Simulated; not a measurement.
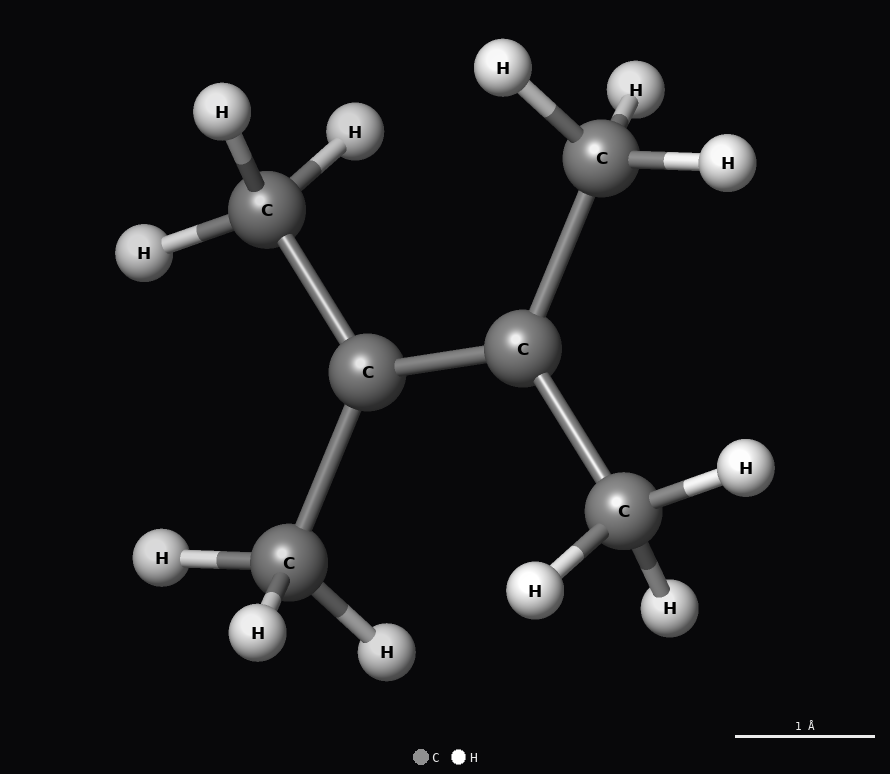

The picture shows the input geometry.

Input file:

```yaml
crystal:
  periodic: [false, false, false]
  atoms:
    - {symbol: C, position_ang: [0.488967, -1.566341, 1.021714]}
    - {symbol: C, position_ang: [0.480939, -0.465550, -0.000254]}
    - {symbol: C, position_ang: [1.583599, -0.434137, -1.019758]}
    - {symbol: C, position_ang: [-0.482544, 0.463891, -0.001453]}
    - {symbol: C, position_ang: [-0.489249, 1.565942, -1.022075]}
    - {symbol: C, position_ang: [-1.583764, 0.434081, 1.019646]}
    - {symbol: H, position_ang: [1.330569, -2.244419, 0.876026]}
    - {symbol: H, position_ang: [-0.427901, -2.164543, 0.981876]}
    - {symbol: H, position_ang: [0.555256, -1.172637, 2.042026]}
    - {symbol: H, position_ang: [2.150993, 0.501959, -0.975881]}
    - {symbol: H, position_ang: [1.194592, -0.510412, -2.041147]}
    - {symbol: H, position_ang: [2.288916, -1.253190, -0.874889]}
    - {symbol: H, position_ang: [0.418671, 2.176642, -0.966453]}
    - {symbol: H, position_ang: [-0.533516, 1.173090, -2.043770]}
    - {symbol: H, position_ang: [-1.342056, 2.232483, -0.888846]}
    - {symbol: H, position_ang: [-2.294048, 1.247819, 0.869191]}
    - {symbol: H, position_ang: [-1.193880, 0.521000, 2.039909]}
    - {symbol: H, position_ang: [-2.145567, -0.505667, 0.984146]}
basis:
  gaussian: {orbitals: "6-31G*"}
hamiltonian: {xc: {name: r2SCAN}, dispersion: rvv10}
md: {timestep: 1 fs, n_steps: 30, ensemble: nve, temperature: 700, initial_velocities: maxwell_boltzmann, seed: 359}
```

It was started with:

```sh
dft run in.yaml --threads 2 --pin off --events-out ev --progress --plain --max-ram 22528MiB --backend cpu
```

Output (its end):

```
mean field -6410.46060044 eV, -235.5800819000 hartree, gradient 1.4e-5 eV, S^2 0.000000; 1 other end points of the search recorded, 0 dependent functions left out
the calculation of the forces begins
reference -6410.46060891 eV, -235.5800822112 hartree; 24, 24 occupied and 90, 90 virtual orbitals, 1530 factors
md step    30: t =    30.00 fs  T =   311.3 K  F+E_penalty+E_count = -6410.46060044 eV  E_kin = 0.643789 eV  conserved = -6409.81681134 eV  (49 SCF iters)
Total energy: -6410.46060891 eV, -235.5800822112 hartree
Atom 0 at     0.492908    -1.559267     1.094445 Å, force     0.480743     0.153719    -0.623973 eV/Å
Atom 1 at     0.537432    -0.433568    -0.029421 Å, force    -1.541475     0.493933     1.762635 eV/Å
Atom 2 at     1.594239    -0.585325    -1.079337 Å, force     0.932667     1.928669    -1.313296 eV/Å
Atom 3 at    -0.463793     0.522223     0.019841 Å, force     1.043541    -0.774465    -1.041361 eV/Å
Atom 4 at    -0.541720     1.701812    -0.999850 Å, force    -0.693516    -0.145551     2.801255 eV/Å
Atom 5 at    -1.601627     0.368559     1.013424 Å, force    -1.263163     0.283877    -3.666278 eV/Å
Atom 6 at     1.409243    -2.221267     0.950795 Å, force    -1.339533     0.366634     0.150165 eV/Å
Atom 7 at    -0.490882    -2.124881     1.016779 Å, force     1.238575     0.238871     0.058279 eV/Å
Atom 8 at     0.555475    -1.184441     2.165832 Å, force    -0.089167    -0.028862    -1.197892 eV/Å
Atom 9 at     2.051542     0.358240    -1.564753 Å, force    -1.492535    -0.577267     0.652977 eV/Å
Atom 10 at     1.229881    -1.171830    -1.946879 Å, force     0.310140    -0.192923     0.400126 eV/Å
Atom 11 at     2.546554    -0.940235    -0.707195 Å, force     0.069031    -1.156655     0.433757 eV/Å
Atom 12 at     0.019369     2.581355    -0.625780 Å, force    -0.453939    -0.101434     0.072853 eV/Å
Atom 13 at    -0.126210     1.484399    -1.908344 Å, force     1.657709    -1.041922    -2.515707 eV/Å
Atom 14 at    -1.554934     1.987436    -1.294333 Å, force    -0.340392     0.142303     0.655074 eV/Å
Atom 15 at    -2.117988     1.300648     1.089756 Å, force    -0.472135     1.007415     0.225206 eV/Å
Atom 16 at    -1.344479     0.073660     1.954656 Å, force     0.983707    -1.058052     2.781573 eV/Å
Atom 17 at    -2.407796    -0.338136     0.618070 Å, force     0.969740     0.461707     0.364605 eV/Å
Dipole moment:    -0.005397     0.012666    -0.036564 e Å
```

The calculation finished and met its thresholds.

Time and hardware: the run behind this (18 atoms in its input) took 3.1 min of wall time on 2 threads of AMD EPYC 7R13. The host was shared with other jobs. The program was a development build.
